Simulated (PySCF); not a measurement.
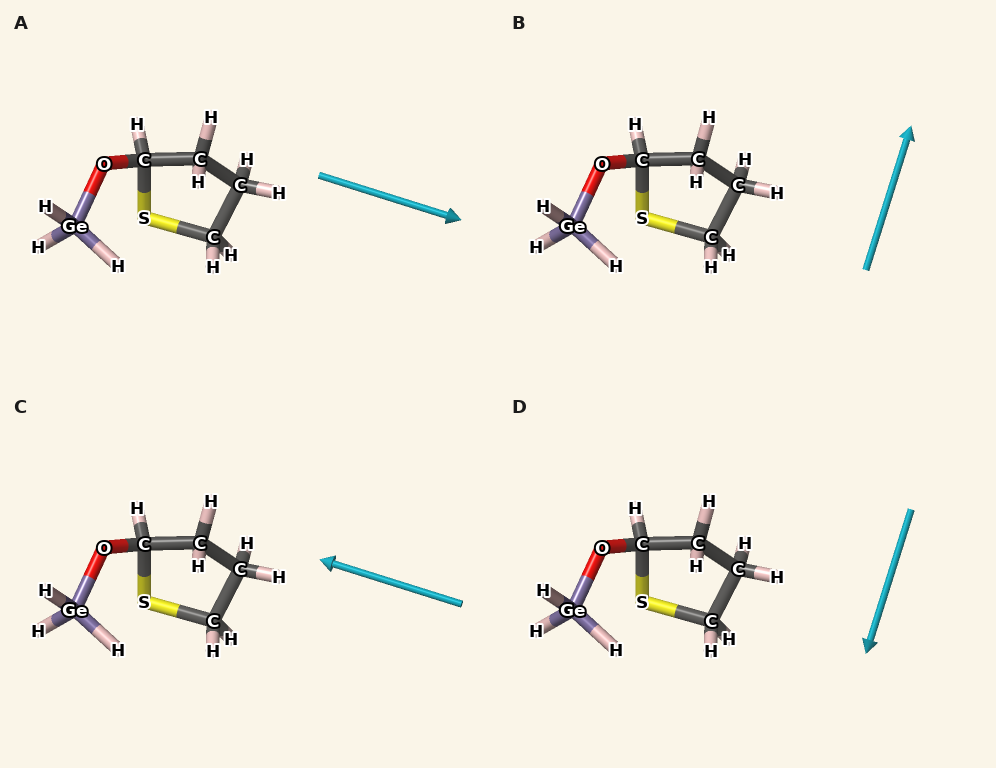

The same molecule four times, each with an arrow. Computed geometry: GFN2-xTB optimisation. No frequency run is at hand to confirm it as a minimum. Properties computed with CAM-B3LYP/def2-SVPD, gas phase (PySCF 2.14.0).

> Which arrow points along the dipole moment, from the negative to the positive end?

A. The dipole moment is 2.12 D.

The geometry is semi-empirical. Around Ge such bond lengths and angles can be off by a tenth of an ångström or more and by several degrees, and values that hang on the shape move with them.

Cost: the TDDFT CAM-B3LYP/def2-SVPD run behind this (17 atoms in its input) took 83 s of wall time on one thread of Arm Neoverse V1, with a peak memory of 1.1 GiB. The host was shared with other jobs.
